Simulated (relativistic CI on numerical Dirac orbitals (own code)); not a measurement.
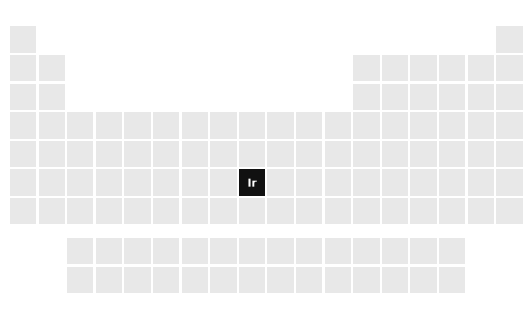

*The place of iridium in the periodic table.*

Run report: Ir⁺, relativistic CI calculation

System: Ir⁺.
Method: Dirac-Coulomb-Breit CI, KLI orbitals optimised for each configuration, model QED (radiative potential, 1s self-energy scaled to tabulated hydrogen-like ionisation energies), numerical settings as typed (relativistic CI on numerical Dirac orbitals, in-house).

### The input
```
atom Ir  Z=77  charge=1  electrons=76
nucleus A=193  rms_radius_fm=5.4032
hamiltonian dirac-coulomb  breit=on  qed=on  c_scale=1
orbitals kli  potential=per-configuration
slater_scale 1
correlation none
mixing on
grid step=0.6 r_max=129.7
scf mixing=0.4 start=green max_iterations=86 tolerance=2e-08 node_fill=0.05
configurations
  [Xe] 4f14 5d7 6s
  [Xe] 4f14 5d8
  [Xe] 4f14 5d6 6s2
end
```

Launched within a batch (the task file carries these settings):
```bash
python <driver script> task.json out
```

The program writes its results to a structured record and prints no log; tables and figures of this report are taken from that record.

### Outcome

- outcome: refused by the program
- hardware: 1 CPU thread, shared host

### Diagnosis

The input is odd on purpose: grid. The program refused the input; the driver noted: the grid has 32 points, outside 40 to 4096.
